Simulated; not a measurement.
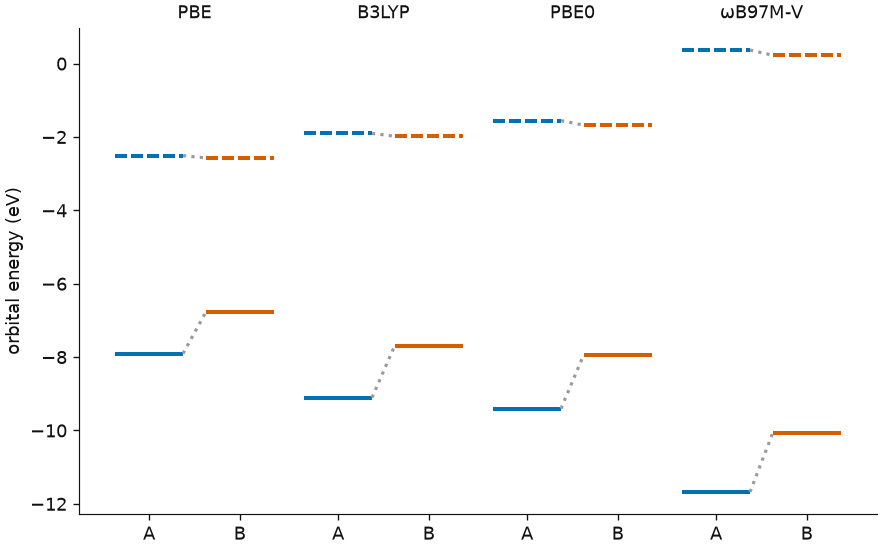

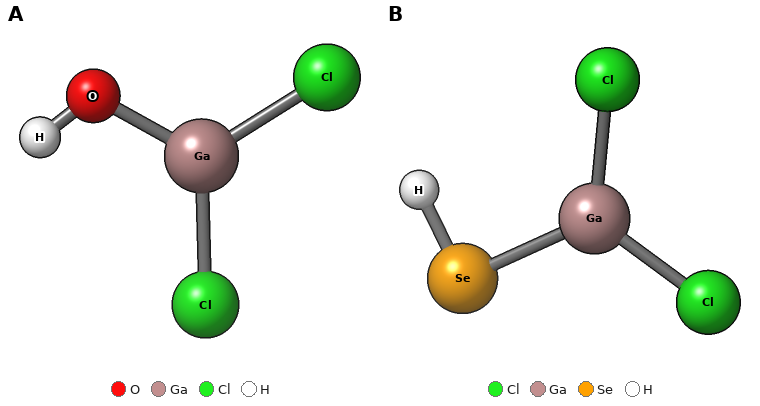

One change: A, GaHOCl₂ (SMILES [OH][Ga]([Cl])[Cl]), becomes B, GaHSeCl₂ (SMILES [Cl][Ga]([Cl])[SeH]). OH on Ga is replaced by SeH. HOMO (solid) and LUMO (dashed) computed in def2-TZVPP at PBE0-D4/def2-TZVP geometries, both minima by their frequencies, gas phase. Empty levels above zero depend strongly on the basis.

**What does the change do to HOMO and LUMO?**

PBE: the HOMO rises by 1.12 eV, the LUMO falls by 0.06 eV, and the separation goes from 5.39 to 4.21 eV. B3LYP: the HOMO rises by 1.42 eV, the LUMO falls by 0.08 eV, and the separation goes from 7.20 to 5.70 eV. PBE0: the HOMO rises by 1.47 eV, the LUMO falls by 0.12 eV, and the separation goes from 7.85 to 6.26 eV. ωB97M-V: the HOMO rises by 1.61 eV, the LUMO falls by 0.14 eV, and the separation goes from 12.04 to 10.30 eV.

**Do the functionals agree on the effect?**

They agree on the direction for both levels; the HOMO shift lies between 1.12 and 1.61 eV and the LUMO shift between −0.14 and −0.06 eV, while the separations themselves differ by up to 6.7 eV between functionals.
